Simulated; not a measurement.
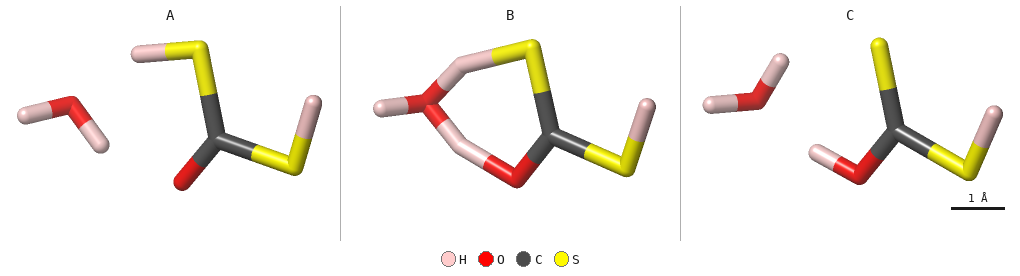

Three geometries of CH4O2S2: a saddle point and the two minima that it joins, in shuffled order. A stick model, seen from a free direction. Sticks join atoms that are closer than about 1.2 times the sum of their covalent radii (a little more with hydrogen).

Stationary points at PBE0-D4/def2-TZVP, single-point energies with CAM-B3LYP-D4, B97M-V, r2SCAN-D4, B2PLYP (def2-TZVPP where no basis is named). The energies are electronic, without zero-point or thermal terms, and both ends are the minima reached downhill from the saddle, with any fragments still in contact.

**Which frame is the transition state, what reaction does it lead through, and what barrier is to be expected?**

Frame B is the saddle point. From C over the saddle to A, bonds form: H–O (1.61 → 1.08 → 0.97 Å), H–S (2.33 → 1.69 → 1.36 Å). Bonds break: H–O (1.01 → 1.38 → 1.94 Å), H–O (0.98 → 1.17 → 1.94 Å). The saddle has one imaginary mode, 933i cm⁻¹. With CAM-B3LYP-D4 the barrier is 11.4 kcal/mol from C and 11.0 kcal/mol from A, and A lies 0.4 kcal/mol above C.

```csv
level,barrier from C (kcal/mol),barrier from A (kcal/mol),A less C (kcal/mol)
CAM-B3LYP-D4,11.4,11.0,0.4
B97M-V,12.0,12.4,−0.4
r2SCAN-D4,7.6,7.1,0.5
B2PLYP,11.7,11.5,0.2
```

Timing: 15 timed runs behind this (inputs of 9 atoms) took 3 s to 2.1 min of wall time each (median 5.5 s), on 4 threads of Arm Neoverse V1. For example: CAM-B3LYP-D4/def2-TZVPP (3 runs), 3 to 3.1 s each; PBE0-D4/def2-TZVP vibrational analysis (3 runs), 2.1 min each. This isn't a like-for-like benchmark. The hosts were shared, so the times are rough. The program was a development build.
